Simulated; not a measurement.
**Run report: C2H7NSi, single-point calculation**

System: C2H7NSi, SMILES C[SiH]1CN1.
Method: B3LYP/6-31G*, RKS.

The geometry comes from this level: PBE0-D4/def2-TZVP.

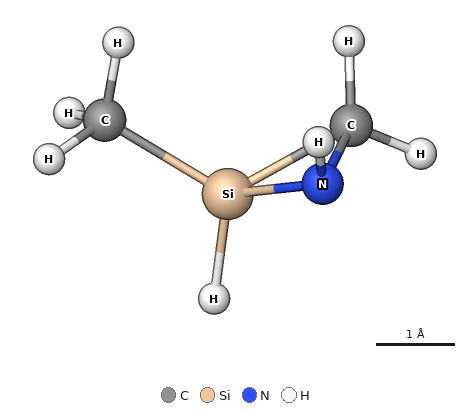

*The structure (ball-and-stick view, seen at an oblique angle).*

Bond lengths as drawn: C–H 1.09 Å, C–N 1.50 Å, C–Si 1.83 to 1.86 Å, H–N 1.01 Å, H–Si 1.48 Å and N–Si 1.72 Å.

**Input**
```yaml
basis:
  gaussian: {orbitals: "6-31G*"}
crystal:
  periodic: [false, false, false]
  atoms:
    - {symbol: C, position_ang: [-1.036100, 1.301900, 0.023300]}
    - {symbol: Si, position_ang: [0.162000, 0.063800, -0.677700]}
    - {symbol: C, position_ang: [1.268500, -0.872400, 0.436600]}
    - {symbol: N, position_ang: [0.134900, -1.596100, -0.226100]}
    - {symbol: H, position_ang: [-1.988400, 1.272100, -0.512200]}
    - {symbol: H, position_ang: [-1.226700, 1.097000, 1.078700]}
    - {symbol: H, position_ang: [-0.638000, 2.316300, -0.063800]}
    - {symbol: H, position_ang: [0.496100, 0.327000, -2.096500]}
    - {symbol: H, position_ang: [1.173200, -0.684400, 1.506500]}
    - {symbol: H, position_ang: [2.252700, -1.245000, 0.163500]}
    - {symbol: H, position_ang: [-0.532700, -2.037100, 0.388100]}
hamiltonian: {xc: {name: B3LYP}}
accuracy: high
output: {orbitals: {seedname: orbitals}}
```

Machine: 1 thread of Intel Xeon @ 2.50GHz (Skylake/Cascade Lake), 32 GiB of memory available, shared host.

Command:
```bash
dft run job.yaml --threads 1 --pin off --max-ram 2610MiB --events-out events.jsonl --progress --plain --runs-dir runs
```

**The program's output**
```
Functional definition: B3LYP
  name "B3LYP"
  parameter a0 = 0.2
  parameter ax = 0.72
  parameter ac = 0.81
  exchange = (1 - a0 - ax)*slater_x + ax*b88_x + a0*exact_x
  correlation = (1 - ac)*vwn_rpa_c + ac*lyp_c
1869 factors; integrals over basis functions are off by at most 3.8e-9 eV
mean field evaluation 1: about -11544.4786 eV, gradient 6.8e1 eV
mean field evaluation 2: about -11530.6490 eV, gradient 9.9e1 eV
mean field evaluation 4: about -11554.7676 eV, gradient 5.3e0 eV
mean field evaluation 8: about -11554.9891 eV, gradient 4.2e-1 eV
mean field evaluation 16: about -11554.9895 eV, gradient 2.2e-5 eV
mean field -11554.98952904 eV, -424.6380329392 hartree, gradient 5.6e-8 eV, S^2 0.000000; 0 other end points of the search recorded, 0 dependent functions left out
reference -11554.98956702 eV, -424.6380343347 hartree; 20, 20 occupied and 58, 58 virtual orbitals, 1869 factors
Total energy: -11554.98956702 eV, -424.6380343347 hartree
```

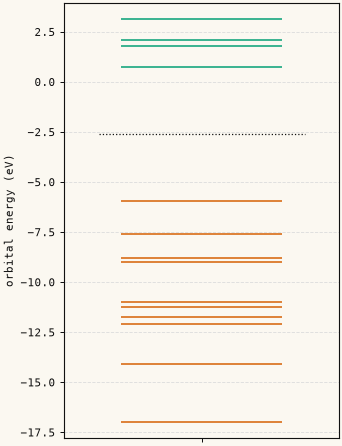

*Orbital energies near the frontier; the dotted line parts filled from empty levels, and levels within 0.02 eV of each other stand side by side.*

Highest filled −5.98 eV, lowest empty 0.74 eV, 6.72 eV apart.

**Key numbers**

```csv
quantity,value
outcome,converged
total energy,−424.638034 hartree
basis functions,78
SCF solution under orbital rotations,stable
HOMO,−5.98 eV
LUMO,0.74 eV
wall time,9 s
peak memory,0.27 GiB
```
